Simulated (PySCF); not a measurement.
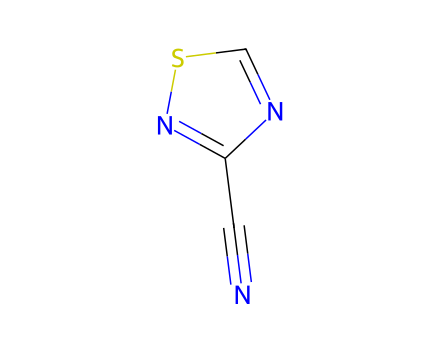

Simulated data, not a measurement (program: PySCF).

A structural formula.

Transcribe the drawing into SMILES.

N#Cc1ncsn1

What is the molecular formula?

C3HN3S.

An optimisation with PBE0-D3(BJ)/def2-SVP gave a structure of which point group?

Cs.

Time and hardware: the PBE0-D3(BJ)/def2-SVP geometry optimisation behind this (8 atoms in its input) took 31 s (wall time) on one thread of Arm Neoverse V1, with a peak memory of 0.43 GiB. The host was shared, so the time is rough.
